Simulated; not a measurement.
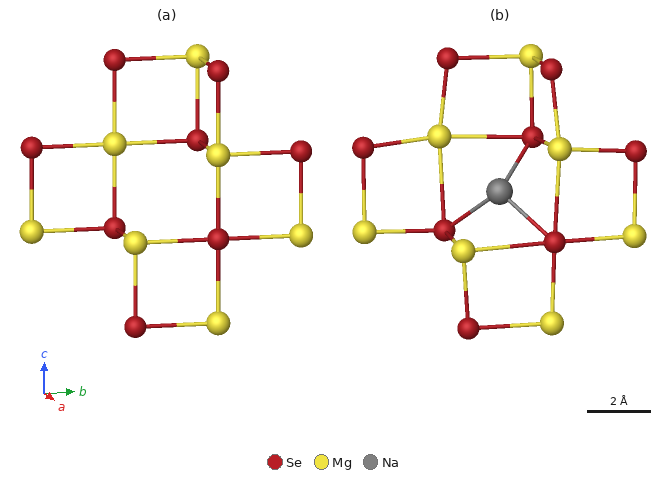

Left: perfect MgSe. Right: the same region with one point defect, after relaxing the atoms in a supercell of 64 sites. Style: ball-and-stick. Shown: the atoms within 5.4 Å of one point, in a slice 3.4 Å thick across the line of sight, slightly off an axis.

The calculation used an electronic-structure code, DFT, PBEsol, PAW, plane waves. (plane-wave cutoff 420 eV; k-point mesh 1 × 1 × 1; mesh shifted by (0.25, 0.25, 0.25); collinear spin) Fermi-Dirac smearing of 0.01 eV. The axes drawn are those of the host's conventional cell.

**What kind of defect was made?**

An extra sodium atom is put between the host's atoms (an interstitial).

The charge state of the cell is 0.

**How does the lattice respond?**

The Na atom starts with 4 Mg at 2.36 Å, 4 Se at 2.36 Å around its place and ends with 4 Se at 2.51 to 2.52 Å, 4 Mg at 2.74 Å. Of the host's atoms, a magnesium atom moves furthest from its site, by 0.39 Å. The cell's net moment is 0.99 μB.

Timing: the PBEsol relaxation behind this (65 atoms in its input) needed 5.8 s on one NVIDIA GB200 GPU, with 8 threads of Arm Neoverse V2. The machine was shared, so the time is rough. The program was a development build.
